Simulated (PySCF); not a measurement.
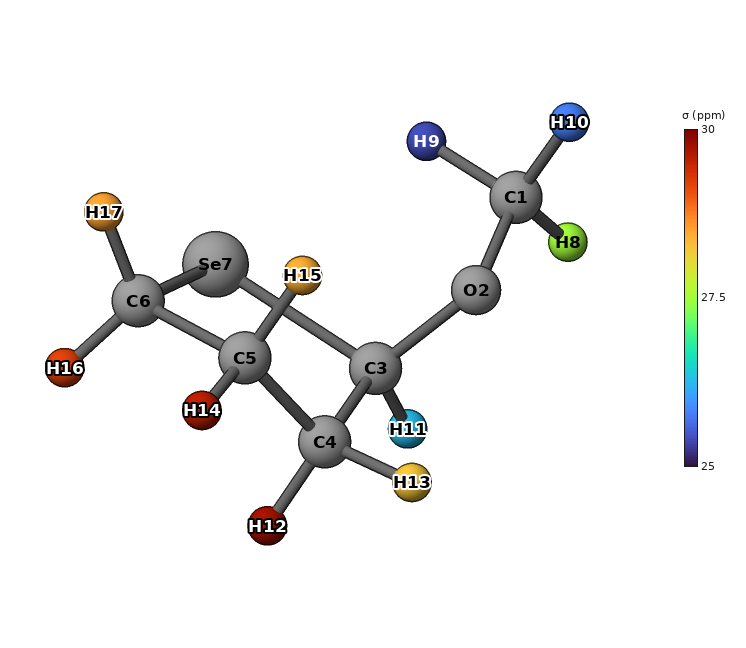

Atoms are coloured by their isotropic NMR shieldings (H only, the others grey). Geometry: a frame of a GFN2-xTB molecular-dynamics simulation, not a minimum. Level of theory: GIAO PBE0/pcSseg-1 NMR shielding, non-relativistic, gas phase (PySCF 2.14.0).

Give the isotropic NMR shieldings of the H atoms atom by atom.

| atom | σ (ppm) |
| --- | --- |
| H8 | 27.48 |
| H9 | 25.43 |
| H10 | 25.78 |
| H11 | 26.26 |
| H12 | 29.71 |
| H13 | 28.23 |
| H14 | 29.54 |
| H15 | 28.43 |
| H16 | 29.20 |
| H17 | 28.50 |

Cost: the PBE0/pcSseg-1 NMR shielding run behind this (17 atoms in its input) needed 89 s (wall time) on one thread (processor not recorded).
